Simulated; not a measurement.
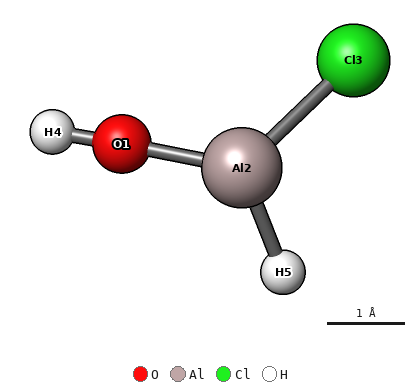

The structure (ball-and-stick view, seen on its broad side; atoms are numbered from 1 in the order of the input). Sticks mark near contacts. Bond lengths as drawn: Al–Cl 2.12 Å, Al–H 1.57 Å, Al–O 1.65 Å and H–O 0.94 Å.

## AlH2ClO: single-point calculation

- system: AlH2ClO
- method: r2SCANh/6-311+G**, RKS, dispersion D4

**Input file**
```yaml
crystal:
  periodic: [false, false, false]
  atoms:
    - {symbol: O, position_ang: [1.653440, -0.043630, -0.752190]}
    - {symbol: Al, position_ang: [0.175980, -0.149290, -0.033920]}
    - {symbol: Cl, position_ang: [-0.163370, 1.023670, 1.699160]}
    - {symbol: H, position_ang: [2.484920, 0.006960, -1.196760]}
    - {symbol: H, position_ang: [-0.223330, -1.600530, 0.410250]}
basis:
  gaussian: {orbitals: 6-311+G_st__st_.json}
total_charge: 0
hamiltonian: {xc: {name: r2SCANh}, dispersion: d4}
```

Run as:
```bash
dft run input.yaml --threads 1 --pin off --max-ram 2610MiB --events-out events.jsonl --progress --plain --runs-dir runs
```

**Log**
```
Functional definition: r2SCANh
  name "r2SCANh"
  parameter a = 0.1
  parameter k0 = 0.174
  parameter k1 = 0.065
  parameter a1 = 4.9479
  exchange = (1 - a)*r2scan_x(k0 = k0, k1 = k1, a1 = a1) + a*exact_x
  correlation = r2scan_c
809 factors; their error is unknown
mean field evaluation 1: about -21193.3212 eV, gradient 6.3e1 eV
mean field evaluation 2: about -21154.5083 eV, gradient 1.4e2 eV
mean field evaluation 4: about -21199.9156 eV, gradient 7.2e0 eV
mean field evaluation 8: about -21200.0224 eV, gradient 1.5e-1 eV
mean field -21200.02237271 eV, -779.0864523059 hartree, gradient 5.7e-5 eV, S^2 0.000000; 0 other end points of the search recorded, 0 dependent functions left out
reference -21200.02239663 eV, -779.0864531850 hartree; 20, 20 occupied and 76, 76 virtual orbitals, 809 factors
Total energy: -21200.04181509 eV, -779.0871668002 hartree
```

**Results in brief**

```json
{"quantity": "outcome", "value": "converged"}
{"quantity": "total energy", "value": "−779.087167 hartree"}
{"quantity": "SCF energy", "value": "−779.086453 hartree"}
{"quantity": "dispersion energy", "value": "−0.000714 hartree"}
{"quantity": "basis functions", "value": "96"}
{"quantity": "SCF solution under orbital rotations", "value": "stable"}
{"quantity": "hardware", "value": "1 thread of Intel Xeon @ 2.70GHz, 189 GiB of memory available, shared host"}
{"quantity": "wall time", "value": "3.6 s"}
{"quantity": "peak memory", "value": "0.18 GiB"}
```
